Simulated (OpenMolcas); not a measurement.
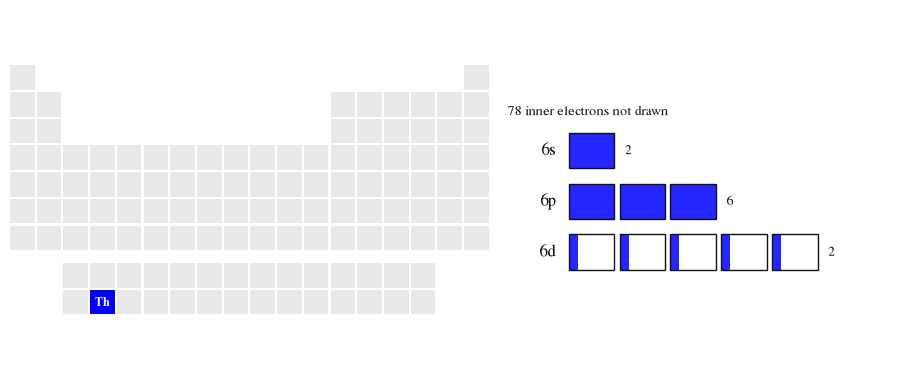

Figure 1. Left, the place of thorium in the periodic table; right, the outer shells of the leading configuration of the lowest level: a box for each of the 2l + 1 orbitals, shaded by the share of the shell that is filled, with the electron count at the right.

## Run report: Th²⁺, multiconfigurational calculation

System: Th²⁺.
Method: state-averaged CASSCF, active space 2 electrons in the shell 6d, basis ANO-RCC-VQZP, DKH2 scalar Hamiltonian, spin-orbit coupling by RASSI with atomic mean-field integrals (OpenMolcas).

## Log (extracts)
```
--- SEWARD ---
Basis set label: TH.ANO-RCC...10S9P7D5F3G2H.

      Electronic valence basis set:
      ------------------
      Associated Effective Charge  90.000000 au
      Associated Actual Charge     90.000000 au
      Nuclear Model: Point charge

      Shell  nPrim  nBasis  Cartesian Spherical Contaminant
         s      27      10        X
         p      24       9        X
         d      18       7                 X
         f      14       5                 X
         g       6       3                 X
         h       3       2                 X
                  Relativistic Douglas-Kroll-Hess integrals:
                    - DKH order of Hamiltonian: 2
                    - DKH order of Properties : 0
                  Atomic mean-field integrals
--- RASSCF ---
Wave function specifications:
      -----------------------------

      Number of closed shell electrons          86
      Number of electrons in active shells       2
      Max number of holes in RAS1 space          0
      Max nr of electrons in RAS3 space          0
      Number of inactive orbitals               43
      Number of active orbitals                  5
      Number of secondary orbitals             108
      Spin quantum number                      1.0
      State symmetry                             1
Orbital specifications:
      -----------------------

      Symmetry species                           1   2
                                                ag  au
      Frozen orbitals                            0   0
      Inactive orbitals                         21  22
      Active orbitals                            5   0
      RAS1 orbitals                              0   0
      RAS2 orbitals                              5   0
      RAS3 orbitals                              0   0
      Secondary orbitals                        46  62
      Deleted orbitals                           0   0
      Number of basis functions                 72  84
      Number of CSFs                            10
      Number of root(s) required                10
      Iter CI   SX   CI       RASSCF       Energy    max ROT     max BLB   max BLB  Level Ln srch  Step   QN
          iter iter root      energy       change     param      element    value   shift minimum  type update
 Nr of preliminary CI iterations:   1
      Total energies have been shifted. Add               -26000.00 au
        1   1   10    0  -419.92743995    0.00E+00   1.19E-01*  20  23 2  3.11E-02*  0.00   0.00    SX    NO
        2   1   11    0  -419.93876990   -1.13E-02*  2.75E-02   21  27 2  2.02E-02*  0.00   0.00    SX    NO
        3   1   11    0  -419.93956211   -7.92E-04*  1.43E-02   17  32 1 -7.13E-03*  0.00   0.00    SX    NO
        4   1   10    0  -419.93973973   -1.78E-04*  6.09E-03   21  27 2  4.01E-03*  0.00   0.00    SX    NO
        5   1   10    0  -419.93978228   -4.26E-05*  1.99E-03   14  60 2 -2.20E-03*  0.00   0.66    QN   YES
        6   1    7    0  -419.93979772   -1.54E-05*  8.87E-05   15  30 1 -1.75E-05   0.00   1.01    QN   YES
        7   1    6    0  -419.93979773   -7.14E-09  -1.18E-05   11  57 2 -1.19E-05   0.00   0.87    QN   YES
      Convergence after  7 iterations
        8   1    6    0  -419.93979773   -4.84E-10  -1.18E-05   21  28 1  1.58E-06   0.00   0.87    QN   YES
      Natural orbitals and occupation numbers for root  1
      sym 1:   0.331270   0.331270  -0.000000   0.668730   0.668730
      Natural orbitals and occupation numbers for root  2
      sym 1:   0.258199   0.741801   0.258199  -0.000000   0.741801
      Natural orbitals and occupation numbers for root  3
      sym 1:   0.590582   0.409418  -0.000000   0.590582   0.409418
::    RASSCF root number  1 Total energy: -26419.94985721
::    RASSCF root number  2 Total energy: -26419.94985721
::    RASSCF root number  3 Total energy: -26419.94985721
::    RASSCF root number  4 Total energy: -26419.94985721
::    RASSCF root number  5 Total energy: -26419.94985721
::    RASSCF root number  6 Total energy: -26419.94985721
::    RASSCF root number  7 Total energy: -26419.94985721
::    RASSCF root number  8 Total energy: -26419.91632561
::    RASSCF root number  9 Total energy: -26419.91632561
::    RASSCF root number 10 Total energy: -26419.91632561
--- RASSCF ---
Wave function specifications:
      -----------------------------

      Number of closed shell electrons          86
      Number of electrons in active shells       2
      Max number of holes in RAS1 space          0
      Max nr of electrons in RAS3 space          0
      Number of inactive orbitals               43
      Number of active orbitals                  5
      Number of secondary orbitals             108
      Spin quantum number                      0.0
      State symmetry                             1
Orbital specifications:
      -----------------------

      Symmetry species                           1   2
                                                ag  au
      Frozen orbitals                            0   0
      Inactive orbitals                         21  22
      Active orbitals                            5   0
      RAS1 orbitals                              0   0
      RAS2 orbitals                              5   0
      RAS3 orbitals                              0   0
      Secondary orbitals                        46  62
      Deleted orbitals                           0   0
      Number of basis functions                 72  84
      Number of CSFs                            15
      Number of root(s) required                15
      Iter CI   SX   CI       RASSCF       Energy    max ROT     max BLB   max BLB  Level Ln srch  Step   QN
          iter iter root      energy       change     param      element    value   shift minimum  type update
 Nr of preliminary CI iterations:   1
      Total energies have been shifted. Add               -26000.00 au
        1   1    7    0  -419.90506619    0.00E+00  -1.80E-02   26  40 1 -2.26E-03*  0.00   0.00    SX    NO
        2   1    9    0  -419.90534630   -2.80E-04*  4.59E-03   20  26 2 -2.64E-03*  0.00   0.00    SX    NO
        3   1    9    0  -419.90536775   -2.15E-05*  1.87E-03   20  26 2  8.39E-04*  0.00   0.00    SX    NO
        4   1    9    0  -419.90537073   -2.98E-06*  7.06E-04   20  26 2 -4.94E-04*  0.00   0.00    SX    NO
        5   1    8    0  -419.90537135   -6.14E-07*  2.12E-04   13  57 2  2.42E-04*  0.00   0.67    QN   YES
        6   1    6    0  -419.90537155   -2.02E-07*  1.03E-05   13  57 2 -9.10E-06   0.00   1.00    QN   YES
        7   1    5    0  -419.90537155   -1.60E-10   1.77E-06   13  57 2  2.36E-06   0.00   0.82    QN   YES
      Convergence after  7 iterations
        8   1    5    0  -419.90537155    0.00E+00   1.77E-06   21  27 1  1.69E-07   0.00   0.82    QN   YES
      Natural orbitals and occupation numbers for root  1
      sym 1:   0.295254   0.571429   0.033647   0.571429   0.528242
      Natural orbitals and occupation numbers for root  2
      sym 1:   0.571429   0.567365   0.571429   0.103308   0.186469
      Natural orbitals and occupation numbers for root  3
      sym 1:   0.031635   0.571429   0.299585   0.571429   0.525923
::    RASSCF root number  1 Total energy: -26419.92015321
::    RASSCF root number  2 Total energy: -26419.92015321
::    RASSCF root number  3 Total energy: -26419.92015321
::    RASSCF root number  4 Total energy: -26419.92015321
::    RASSCF root number  5 Total energy: -26419.92015321
::    RASSCF root number  6 Total energy: -26419.90474099
::    RASSCF root number  7 Total energy: -26419.90474099
::    RASSCF root number  8 Total energy: -26419.90474099
::    RASSCF root number  9 Total energy: -26419.90474099
::    RASSCF root number 10 Total energy: -26419.90474099
::    RASSCF root number 11 Total energy: -26419.90474099
::    RASSCF root number 12 Total energy: -26419.90474099
::    RASSCF root number 13 Total energy: -26419.90474099
::    RASSCF root number 14 Total energy: -26419.90474099
::    RASSCF root number 15 Total energy: -26419.83713829
--- RASSI ---
SPIN-FREE ENERGIES:
  (Shifted by EMIN (a.u.) =     -26419.9498572078)

 SF State       Relative EMIN(au)   Rel lowest level(eV)    D:o, cm**(-1)      L_eff

     1             0.0000000000        0.0000000000              0.0000         3.0
     2             0.0000000000        0.0000000000              0.0000         3.0
     3             0.0000000000        0.0000000000              0.0000         3.0
     4             0.0000000000        0.0000000000              0.0000         3.0
     5             0.0000000000        0.0000000000              0.0000         3.0
     6             0.0000000000        0.0000000000              0.0000         3.0
     7             0.0000000000        0.0000000000              0.0000         3.0
    11             0.0297040006        0.8082870324           6519.2746         2.0
    12             0.0297040006        0.8082870324           6519.2746         2.0
    13             0.0297040006        0.8082870324           6519.2746         2.0
    14             0.0297040006        0.8082870324           6519.2746         2.0
    15             0.0297040006        0.8082870324           6519.2746         2.0
    10             0.0335315975        0.9124412505           7359.3350         1.0
     8             0.0335315975        0.9124412505           7359.3350         1.0
     9             0.0335315975        0.9124412505           7359.3350         1.0
    16             0.0451162162        1.2276747850           9901.8649         4.0
    17             0.0451162162        1.2276747850           9901.8649         4.0
    18             0.0451162162        1.2276747850           9901.8649         4.0
    19             0.0451162162        1.2276747850           9901.8649         4.0
    20             0.0451162162        1.2276747850           9901.8649         4.0
    21             0.0451162162        1.2276747850           9901.8649         4.0
    22             0.0451162162        1.2276747850           9901.8649         4.0
    23             0.0451162162        1.2276747850           9901.8649         4.0
    24             0.0451162162        1.2276747850           9901.8649         4.0
    25             0.1127189198        3.0672380650          24738.9434         0.0
     Dipole printing threshold changed to   1.00000000E+00
Eigenvalues of complex Hamiltonian:
   -----------------------------------
  (Shifted by EMIN (a.u.) =     -26419.9498572078)

 SO State       Relative EMIN(au)   Rel lowest level(eV)    D:o, cm**(-1)     J-value

     1            -0.0211847969        0.0000000000              0.0000         1.7
     2            -0.0211847969        0.0000000000              0.0000         1.7
     3            -0.0211847969        0.0000000000              0.0000         1.8
     4            -0.0211847969        0.0000000000              0.0000         1.3
     5            -0.0211847969        0.0000000000              0.0000         1.3
     6            -0.0043606544        0.4578082407           3692.4725         2.4
     7            -0.0043606544        0.4578082407           3692.4725         2.1
     8            -0.0043606544        0.4578082407           3692.4725         1.7
     9            -0.0043606544        0.4578082407           3692.4725         2.6
    10            -0.0043606544        0.4578082407           3692.4725         2.2
    11            -0.0043606544        0.4578082407           3692.4725         2.8
    12            -0.0043606544        0.4578082407           3692.4725         2.6
    13             0.0108856528        0.8726813945           7038.6501         3.3
    14             0.0108856528        0.8726813945           7038.6501         3.7
    15             0.0108856528        0.8726813945           7038.6501         2.1
    16             0.0108856528        0.8726813945           7038.6501         2.0
    17             0.0108856528        0.8726813945           7038.6501         3.6
    18             0.0108856528        0.8726813945           7038.6501         3.3
    19             0.0108856528        0.8726813945           7038.6501         2.7
    20             0.0108856528        0.8726813945           7038.6501         3.7
    21             0.0108856528        0.8726813945           7038.6501         3.7
    22             0.0199479320        1.1192785745           9027.5905        -0.0
    23             0.0233071326        1.2106870782           9764.8498         1.7
    24             0.0233071326        1.2106870782           9764.8498         1.9
    25             0.0233071326        1.2106870782           9764.8498         1.2
    26             0.0233071326        1.2106870783           9764.8498         1.7
    27             0.0233071326        1.2106870783           9764.8498         1.1
    28             0.0291709431        1.3702494912          11051.8075         0.6
    29             0.0291709431        1.3702494912          11051.8075         0.6
    30             0.0291709431        1.3702494912          11051.8075         1.0
    31             0.0473125265        1.8639071241          15033.4248         2.5
    32             0.0473125265        1.8639071241          15033.4248         2.9
    33             0.0473125265        1.8639071241          15033.4248         2.6
    34             0.0473125265        1.8639071241          15033.4248         3.0
    35             0.0473125265        1.8639071241          15033.4248         3.4
    36             0.0473125265        1.8639071241          15033.4248         3.4
    37             0.0473125265        1.8639071241          15033.4248         3.2
    38             0.0473125265        1.8639071241          15033.4248         3.7
    39             0.0473125265        1.8639071241          15033.4248         3.8
    40             0.0480312992        1.8834659267          15191.1772         1.8
    41             0.0480312992        1.8834659267          15191.1772         1.7
Weights of the five most important spin-orbit-free states for each spin-orbit state.

 SO State  Total energy (au)           Spin-free states, spin, and weights
 -------------------------------------------------------------------------------------------------------
    1        -0.021185       6 1.0  0.2853    5 1.0  0.2117    7 1.0  0.2028    2 1.0  0.1736    4 1.0  0.0357
    2        -0.021185       1 1.0  0.3266    3 1.0  0.2860    7 1.0  0.1491    2 1.0  0.0986   15 0.0  0.0326
    3        -0.021185       3 1.0  0.3166    1 1.0  0.2897    4 1.0  0.1332    2 1.0  0.0798    7 1.0  0.0680
    4        -0.021185       5 1.0  0.2356    4 1.0  0.2216    6 1.0  0.1734    2 1.0  0.1603    7 1.0  0.1077
    5        -0.021185       4 1.0  0.2544    5 1.0  0.1810    2 1.0  0.1483    6 1.0  0.1479    7 1.0  0.1331
    6        -0.004361       7 1.0  0.2365    6 1.0  0.2091    2 1.0  0.1531    4 1.0  0.1280    5 1.0  0.1147
    7        -0.004361       3 1.0  0.2647    2 1.0  0.2126    6 1.0  0.1794    4 1.0  0.1423    5 1.0  0.0994
    8        -0.004361       7 1.0  0.3791    5 1.0  0.2715    3 1.0  0.1120    4 1.0  0.1091    6 1.0  0.0819
    9        -0.004361       1 1.0  0.2365    7 1.0  0.2114    6 1.0  0.1524    5 1.0  0.1156    2 1.0  0.1052
   10        -0.004361       4 1.0  0.3789    5 1.0  0.2388    1 1.0  0.1627    2 1.0  0.0850    6 1.0  0.0751
   11        -0.004361       3 1.0  0.3737    6 1.0  0.2574    2 1.0  0.1146    4 1.0  0.1056    5 1.0  0.0670
   12        -0.004361       1 1.0  0.3771    2 1.0  0.2934    5 1.0  0.0930    7 1.0  0.0924    4 1.0  0.0551
```

## Spin-orbit levels, grouped by J and assigned

```csv
Configuration,Level,E (eV),LS purity (%),Landé g
6d²,³F₂,0,92,0.693
6d²,³F₃,0.4578,100,1.084
6d²,³F₄,0.8727,94,1.235
6d²,³P₀,1.119,95,–
6d²,"J = 2 (even, mixed)",1.211,54,1.181
6d²,³P₁,1.370,100,1.501
6d²,¹G₄,1.864,94,1.015
6d²,³P₂,1.883,60,1.293
6d²,¹S₀,3.776,95,–
```

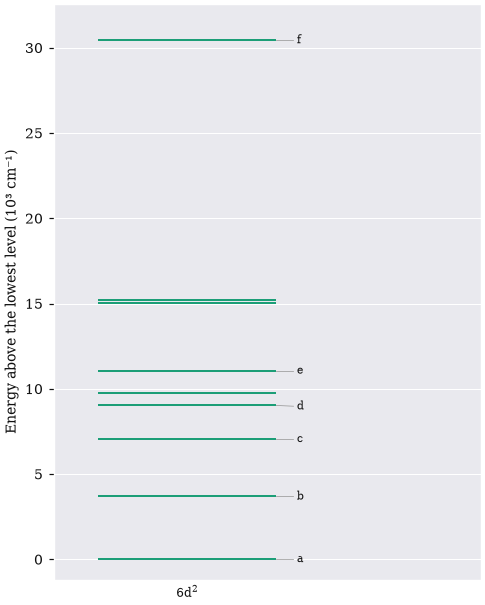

Figure 2. The lowest computed levels of Th III (Th²⁺), 6 of them lettered. a: 6d² ³F₂ at 0; b: 6d² ³F₃ at 3,690 cm⁻¹; c: 6d² ³F₄ at 7,040 cm⁻¹; d: 6d² ³P₀ at 9,030 cm⁻¹; e: 6d² ³P₁ at 11,100 cm⁻¹; f: 6d² ¹S₀ at 30,500 cm⁻¹.

## Input
```
&GATEWAY
Coord
1

Th 0.0 0.0 0.0
Basis=ANO-RCC-VQZP
Group=XYZ
NoMove
AngMom=0.0 0.0 0.0
AMFI
&SEWARD
&RASSCF
FileOrb=start.orb
Symmetry=1
Spin=3
nActEl=2 0 0
Inactive=21 22
Ras2=5 0
CIRoot=10 10 1
SDav=10
CIMx=300
Iter=120 100
PrWF=0.3
OrbListing=Nothing
MaxOrb=0
Atom
>>> COPY $Project.JobIph JOB001
&RASSCF
FileOrb=start.orb
Symmetry=1
Spin=1
nActEl=2 0 0
Inactive=21 22
Ras2=5 0
CIRoot=15 15 1
SDav=15
CIMx=300
Iter=120 100
PrWF=0.3
OrbListing=Nothing
MaxOrb=0
Atom
>>> COPY $Project.JobIph JOB002
&RASSI
NrOfJobIphs=2 10 15
1 2 3 4 5 6 7 8 9 10
1 2 3 4 5 6 7 8 9 10 11 12 13 14 15
IphNames
JOB001
JOB002
EJob
SpinOrbit
DIPRint=1.0
SOCoupling=1000.0
Subsets=2
MEES
Property=10
'ANGMOM' 1 'ANGMOM' 2 'ANGMOM' 3 'MLTPL  1' 1 'MLTPL  1' 2 'MLTPL  1' 3
'AMFI' 1 'AMFI' 2 'AMFI' 3 'MLTPL  2' 6
SOProperty=3
'ANGMOM' 1 'ANGMOM' 2 'ANGMOM' 3
```

The file start.orb holds starting orbitals from an earlier step. A driver script formed the levels outside the program, from RASSI's spin-orbit matrix and the active-space energies, averaged over the components of each term or state.

Launched with:
```bash
OMP_NUM_THREADS=1 MOLCAS_MEM=1689 MOLCAS_PROJECT=a pymolcas a.inp > a.log  # once for each step of the input, in one work folder
```

## Key numbers

```tsv
quantity	value
outcome	converged
lowest level	6d² ³F₂
first excited level	6d² ³F₃, 3,692 cm⁻¹
energy of the lowest spin-free term	−26419.94986 hartree
energy of the lowest spin-orbit level	−26419.97104 hartree
largest spread among components of a term	0.0 cm⁻¹
hardware	1 thread of Arm Neoverse V1, 24 GiB of memory available, shared host
wall time	17 s
```

## Notes

Without dynamic correlation the splittings between terms come out too large, often by 20 to 50 %. Limits: listed ground configuration lies outside the active space; only configurations of the active space are included.
